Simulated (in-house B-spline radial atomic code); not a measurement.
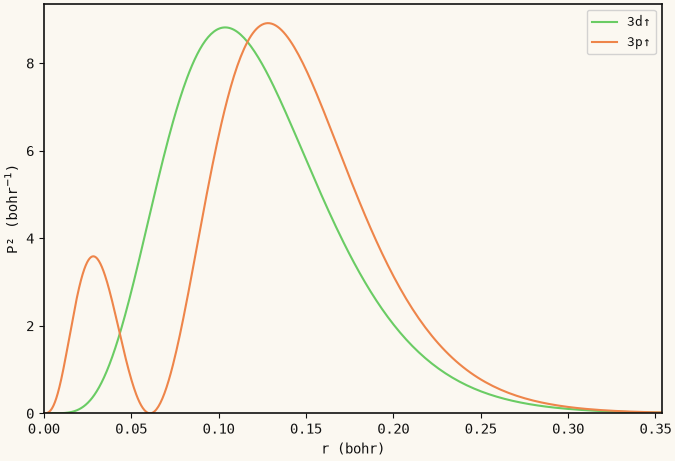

Am⁷⁴⁺ (Z = 95, 21 electrons); electrons: [Ar] 3d3 (high spin). Theory: scalar-relativistic (spin-free one-electron X2C) revTPSS, spin-polarised, spherical fractional occupations, Fermi nucleus, basis-set limit (computed with an in-house B-spline radial code). Radial functions and radii carry no picture-change correction.

The plot shows the radial probability densities P² of 3d up and 3p up.

### Read the plot.

3d up: outer maximum at 0.104 bohr, ⟨r⟩ = 0.123 bohr, 0 nodes, eigenvalue −9351 eV; 3p up: outer maximum at 0.128 bohr, ⟨r⟩ = 0.136 bohr, 1 node, eigenvalue −10.24 keV.

Time and hardware: the run behind this needed 0.19 s on one thread (processor not recorded).
